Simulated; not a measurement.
# 1T-PbCl₂ bilayer: electron bands in an electric field

1T-PbCl₂ bilayer, a = 4.341 Å in the plane. Computed with PBE (a plane-wave cutoff of 420 eV and 18 × 18 × 1 k-points). The field stands at right angles to the layer. Each panel has its zero at its own valence-band top.

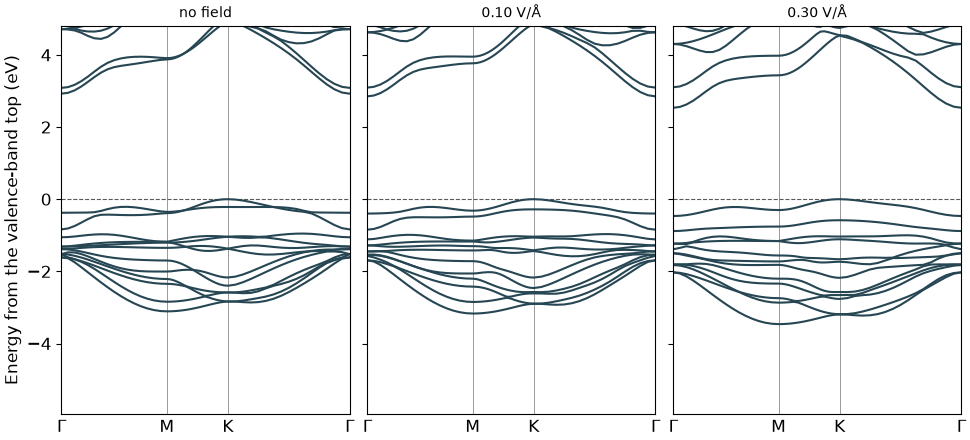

| field | gap on the path (eV) | smallest vertical gap (eV) | valence top | conduction bottom |
| --- | --- | --- | --- | --- |
| no field | 2.93 | 3.30 | K | Γ |
| 0.10 V/Å | 2.85 | 3.25 | K | Γ |
| 0.30 V/Å | 2.53 | 3.00 | K | Γ |

The gap on this path is largest with no field, 2.93 eV, and smallest with 0.30 V/Å, 2.53 eV. PBE as a rule gives too small a gap, so the measured one is probably larger. Spin–orbit coupling is left out.

Measured cost of the runs behind these results (PBE-D3(BJ), PbCl2, 6 atoms, k-mesh 18×18×1, cutoff 420 eV), all on 2 threads of Arm Neoverse N1, shared host:

| run | runs | wall time |
| --- | --- | --- |
| SCF, bands and DOS | 1 | 93 s |
| SCF and bands | 2 | 97 s each |
